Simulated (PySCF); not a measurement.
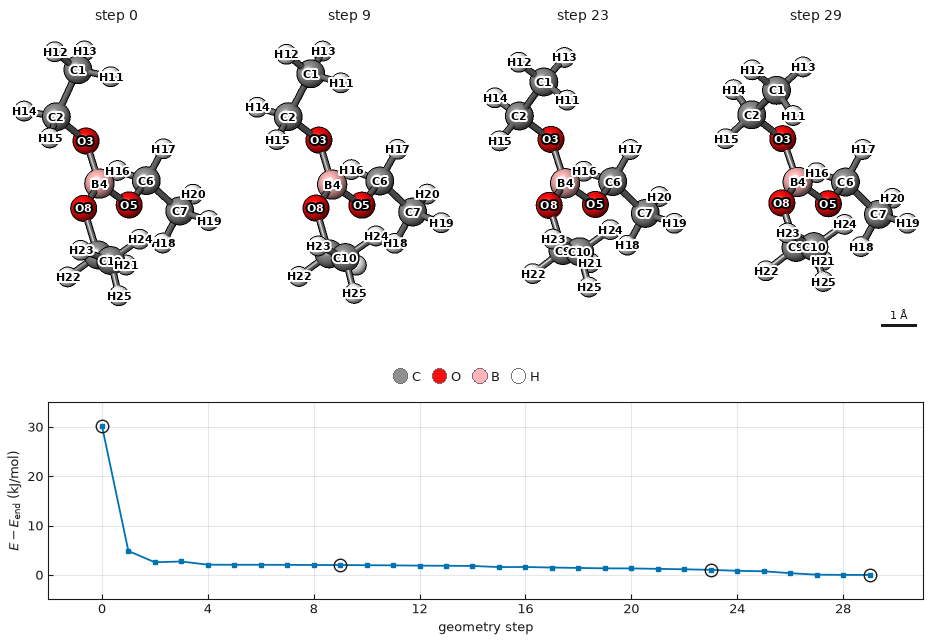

Frames of a relaxation of C$_{6}$H$_{15}$BO$_{3}$, marked on the history of the run. A ball-and-stick model, seen from a free direction.

The start comes from GFN2-xTB. Its atoms were then displaced at random by about 0.01 Å.

These are results of PBE0-D3(BJ)/def2-SVP geometry optimisation, gas phase in PySCF 2.14.0, density-fitted response routines, not measurements. 

Describe the path.

The atom that moves furthest after the best rigid fit is H11 (1.35 Å). Largest moves by element: H 1.35 Å, C 0.74 Å, O 0.26 Å, B 0.15 Å. Near-neighbour distances that change, for instance: C1–H13 1.034 → 1.101 Å, O3–B4 1.311 → 1.362 Å, C1–C2 1.546 → 1.514 Å, B4–O5 1.393 → 1.362 Å. Among the angles between lasting bonds that change: H12–C1–H13 112.3° → 108.3°, O8–C9–H22 105.3° → 108.1°, C2–C1–H11 108.0° → 110.5°. Among other motions, groups turn about C2–O3 by about 45°. Over 29 geometry steps the energy falls by 30.3 kJ/mol. The run took 8.5 min on 1 thread of AMD EPYC 9R45 96-Core Processor (shared host). From step 0 to 9: H11 moves most (0.27 Å), energy −28.3 kJ/mol. From step 9 to 23: H11 moves most (0.60 Å), energy −0.97 kJ/mol. From step 23 to 29: H11 moves most (0.50 Å), energy −1.03 kJ/mol.
